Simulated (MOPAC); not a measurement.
**SeO (SMILES O=[Se]): PM3**

What is the adiabatic ionisation energy of SeO at PM3? 

Program for the calculation: MOPAC 23.2.5.

9 further runs of the same task are left out: 9 set aside as unsound or not needed.

### 1 Starting point

SeO: 2 atoms, total charge 0, spin state triplet. As SMILES, `O=[Se]`. All atoms were displaced at random from a relaxed shape. The run starts from this shape.

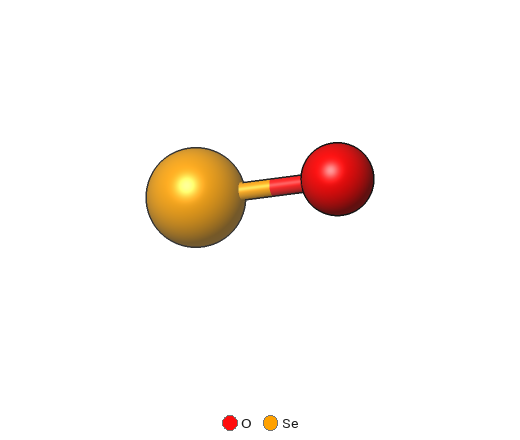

The structure, seen from a chosen angle (oxygen red, selenium orange).

### 2 A geometry optimisation at PM3

ose.mop reads:

```
PM3 TRIPLET CYCLES=300 GNORM=0.02 EF UHF DISP BONDS GRADIENTS AUX(PRECISION=9) THREADS=1
job OSe
O=[Se]
O     -0.010519     0.000177     0.006699
Se    -0.009066    -0.000795     1.613088
```

The run is started by

```console
mopac ose.mop
```

ose.out:

```text
MOPAC v23.2.5
PM3 CALCULATION RESULTS
[...]
 *  GNORM      - EXIT WHEN GRADIENT NORM DROPS BELOW 0.020
[...]
           Empirical Formula: O Se  =     2 atoms
      MOLECULAR POINT GROUP   :   C*v
[...]
 CYCLE:     1 TIME:   0.004 TIME LEFT:  2.00D  GRAD.:    10.703 HEAT: -11.68701
[...]
 CYCLE:     5 TIME:   0.000 TIME LEFT:  2.00D  GRAD.:     0.001 HEAT: -11.73812
[...]
     SCF FIELD WAS ACHIEVED
[...]
                              SUM =        -11.73812 KCAL/MOL = FINAL HEAT OF FORMATION
          TOTAL ENERGY            =       -487.56342 EV
          ELECTRONIC ENERGY       =       -736.34824 EV
          CORE-CORE REPULSION     =        248.78482 EV
          COSMO AREA              =         70.76 SQUARE ANGSTROMS
          COSMO VOLUME            =         54.23 CUBIC ANGSTROMS
          GRADIENT NORM           =          0.00078          =       0.00055 PER ATOM
          IONIZATION POTENTIAL    =         10.640054 EV
          ALPHA SOMO LUMO (EV)    =        -10.640 -0.696
          BETA  SOMO LUMO (EV)    =        -11.428 -1.568
          NO. OF ALPHA ELECTRONS  =          7
          NO. OF BETA  ELECTRONS  =          5
          MOLECULAR WEIGHT        =         94.9594         POINT GROUP:  C*v
[...]
                             CARTESIAN COORDINATES
   1    O       -0.010515924     0.000174045     0.013463784
   2   Se       -0.009069076    -0.000792045     1.606323216
           Empirical Formula: O Se  =     2 atoms
      MOLECULAR POINT GROUP   :   C*v
[...]
              NET ATOMIC CHARGES AND DIPOLE CONTRIBUTIONS
  ATOM NO.   TYPE          CHARGE      No. of ELECS.   s-Pop       p-Pop
    1          O          -0.427640        6.4276     1.88698     4.54066
    2         Se           0.427640        5.5724     1.87852     3.69384
 DIPOLE           X         Y         Z       TOTAL
 POINT-CHG.     0.003    -0.002     3.272     3.272
 HYBRID        -0.001     0.001    -0.913     0.913
 SUM            0.002    -0.001     2.359     2.359
[...]
                    (S**2)  =    2.017587
[...]
 * JOB ENDED NORMALLY *
[...]
```

It took 0.04 s on 1 thread of Arm Neoverse N1, shared host.

The path in brief:

```tsv
step	energy from the first frame kept (eV)	largest force (eV/Å)
0	0.0000	0.3282
1	-0.0019	0.1289
2	-0.0022	0.0019
3	-0.0022	0.0008
4	-0.0022	0.0000
```

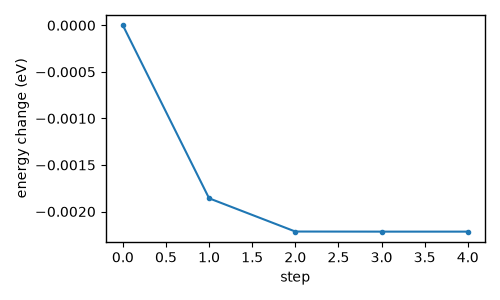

Energy along the run.

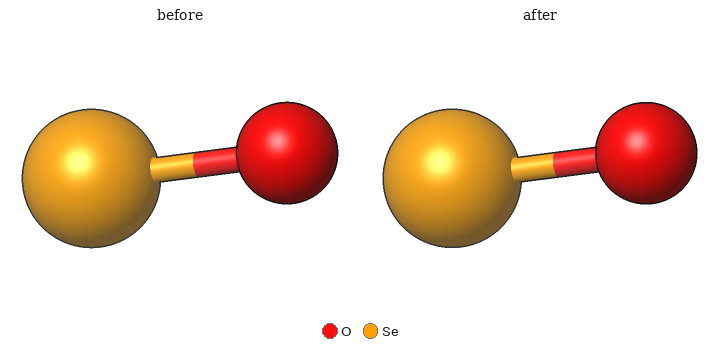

Before and after, at one scale.

After the run. Bond lengths: O1–Se2 1.593 Å.

### 3 The doublet cation: a geometry optimisation at PM3

mol.mop reads:

```
PM3 CYCLES=300 CHARGE=1 DISP DOUBLET GNORM=0.05 UHF THREADS=1 AUX(PRECISION=6)
OSe, PM3

O     -0.010516 1     0.000174 1     0.013464 1
Se    -0.009069 1    -0.000792 1     1.606323 1
```

The run is started by

```console
mopac mol.mop
```

mol.out:

```text
MOPAC v23.2.5
PM3 CALCULATION RESULTS
[...]
 *  GNORM      - EXIT WHEN GRADIENT NORM DROPS BELOW 0.050
[...]
           Empirical Formula: O Se  =     2 atoms
      MOLECULAR POINT GROUP   :   C*v
[...]
 CYCLE:     1 TIME:   0.004 TIME LEFT:  2.00D  GRAD.:    11.208 HEAT:  224.6648
[...]
 CYCLE:     8 TIME:   0.004 TIME LEFT:  2.00D  GRAD.:     0.020 HEAT:  224.5261
[...]
     SCF FIELD WAS ACHIEVED
[...]
                              SUM =        224.52615 KCAL/MOL = FINAL HEAT OF FORMATION
          TOTAL ENERGY            =       -477.31804 EV
          ELECTRONIC ENERGY       =       -722.72946 EV
          CORE-CORE REPULSION     =        245.41142 EV
          COSMO AREA              =         71.07 SQUARE ANGSTROMS
          COSMO VOLUME            =         54.52 CUBIC ANGSTROMS
          GRADIENT NORM           =          0.02022          =       0.01430 PER ATOM
          IONIZATION POTENTIAL    =         17.945646 EV
          ALPHA SOMO LUMO (EV)    =        -17.946 -9.057
          BETA  SOMO LUMO (EV)    =        -18.536 -9.380
          NO. OF ALPHA ELECTRONS  =          6
          NO. OF BETA  ELECTRONS  =          5
          MOLECULAR WEIGHT        =         94.9594         POINT GROUP:  C*v
[...]
                             CARTESIAN COORDINATES
   1    O       -0.010521547     0.000180332    -0.003324535
   2   Se       -0.009063453    -0.000798332     1.623111535
           Empirical Formula: O Se  =     2 atoms
      MOLECULAR POINT GROUP   :   C*v
[...]
              NET ATOMIC CHARGES AND DIPOLE CONTRIBUTIONS
  ATOM NO.   TYPE          CHARGE      No. of ELECS.   s-Pop       p-Pop
    1          O          -0.098287        6.0983     1.89012     4.20817
    2         Se           1.098287        4.9017     1.91993     2.98178
 DIPOLE           X         Y         Z       TOTAL
 POINT-CHG.     0.002    -0.001     2.084     2.084
 HYBRID        -0.001     0.000    -0.726     0.726
 SUM            0.001    -0.001     1.358     1.358
[...]
                    (S**2)  =    1.241161
[...]
 * JOB ENDED NORMALLY *
[...]
```

Run time: 0.06 s. Hardware: 1 thread of Arm Neoverse N1, shared host.

Steps, from the record of the run:

```tsv
step	energy from the first frame kept (eV)	largest force (eV/Å)
0	0.0000	0.3437
1	-0.0055	0.0246
2	-0.0055	0.1131
3	-0.0058	0.0779
4	-0.0060	0.0097
5	-0.0060	0.0025
6	-0.0060	0.0018
7	-0.0060	0.0006
```

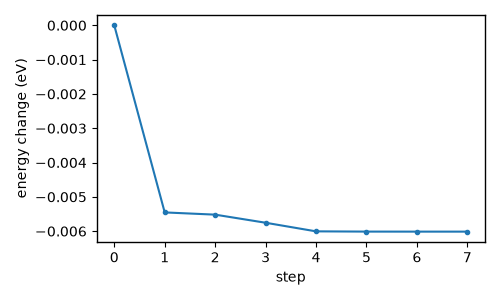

Energy along the run.

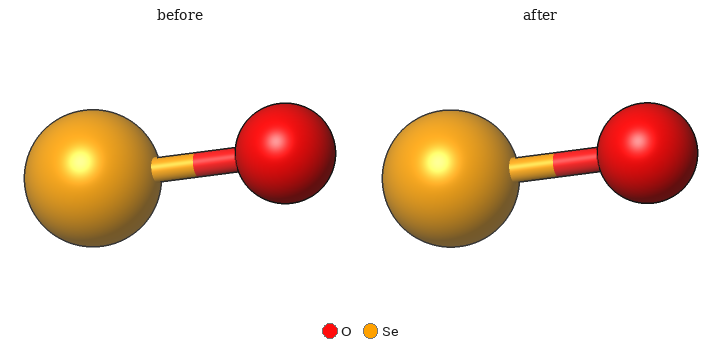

Before and after, at one scale.

After the run. Bond lengths: O1–Se2 1.626 Å.

### 4 Summary of results

At PM3:

```
                                                               quantity           value
                                    run 1, PM3: total energy at the end    -17.91763 Eh
                                              run 1, PM3: dipole moment          2.36 D
                                 run 1, PM3: HOMO energy (over α and β)       -10.64 eV
                                 run 1, PM3: LUMO energy (over α and β)        -1.57 eV
                                                run 1, PM3: bond length         1.593 Å
                                          run 1, PM3: heat of formation  -11.7 kcal/mol
                                                       run 1, PM3: ⟨S²⟩           2.018
                                doublet cation: total energy at the end    -17.54111 Eh
                             doublet cation: HOMO energy (over α and β)       -17.95 eV
                             doublet cation: LUMO energy (over α and β)        -9.38 eV
                                            doublet cation: bond length         1.626 Å
                                      doublet cation: heat of formation  224.5 kcal/mol
                                                   doublet cation: ⟨S²⟩           1.241
adiabatic ionisation energy (to the doublet cation, no zero-point term)       10.245 eV
```

The adiabatic ionisation energy (to the doublet cation, no zero-point term) is 10.25 eV (236 kcal/mol). The optimisation (run 1, PM3) took 4 steps and changed the energy by -0.002 eV. ⟨S²⟩ (doublet cation) is 1.24 where a pure doublet has 0.75: the reference is spin-contaminated. The optimisation (doublet cation) took 7 steps and changed the energy by -0.006 eV.
